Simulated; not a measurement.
```xyz
11

Si    0.3941   -1.6275   -0.8803
Si    1.0125    0.4185   -0.2525
C    -0.6842   -0.4869    0.0815
H    -1.0463    2.2523    1.4355
F    -0.0729   -2.0158   -2.3456
F     0.8613   -2.9670   -0.1707
H    -0.7949    2.9309    1.6201
H     1.8420    0.6755    0.9485
H     0.9387    1.5921   -1.1545
H    -1.5556   -0.0509   -0.4072
H    -0.8947   -0.7210    1.1252
```

The product side of a reaction path; geometry: PBE0-D4/def2-TZVP; a saddle point, not a minimum.

Theory: RKS PBE0-D4/def2-TZVPP.

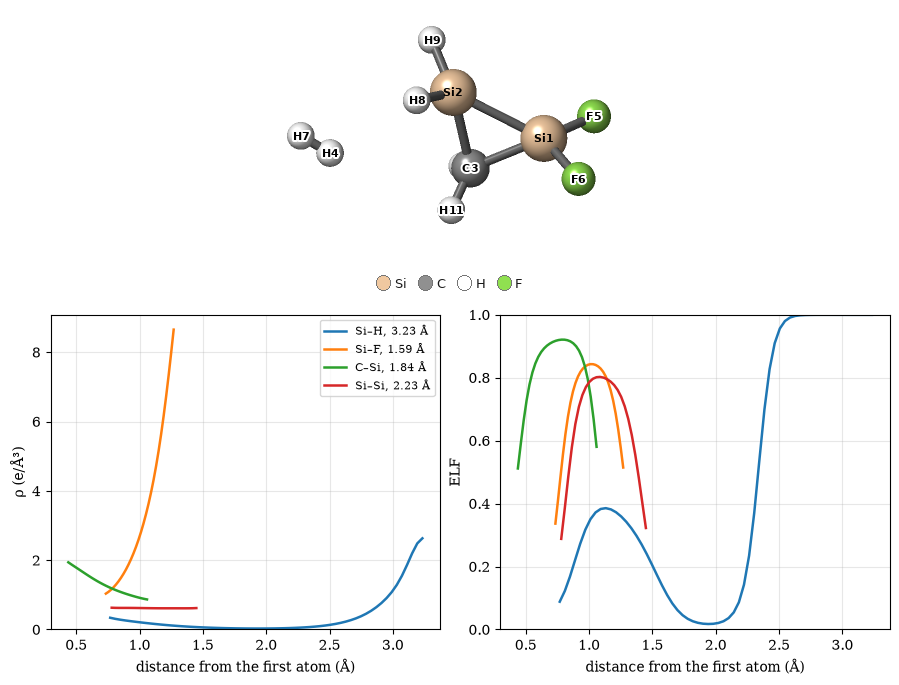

CH4F2Si2···H2. Electron density and electron localisation function along straight lines between neighbouring atoms. The curves leave out the atomic cores. The structure is drawn too.

What can be read from the curves?

Si2···H4 (3.23 Å): the density falls to about 0.03 e/Å³ on the way; the ELF dips to about 0 between them: a weak contact between the two molecules.
Si–F (1.59 Å): the density is about 1.2 e/Å³ at the midpoint; the ELF peaks at about 0.85 in the valence shell of F, 0.6 Å from its nucleus, and is about 0.55 at the midpoint.
C–Si (1.84 Å): the density is about 1 e/Å³ at the midpoint; the ELF peaks at about 0.90 between the atoms; a shared electron pair.
Si–Si (2.23 Å): ρ at the midpoint is about 0.61 e/Å³; the ELF peaks at about 0.80 between the atoms (localised, covalent bonding).

The PBE0-D4/def2-TZVPP run behind this (11 atoms in its input) needed 0.7 s (wall time) on 8 threads of AMD EPYC 9R45. Launch command: `dft run in.yaml --threads 8 --pin off --events-out ev --progress --plain --max-ram 19148MiB`. The host was shared, and the program was a development build.
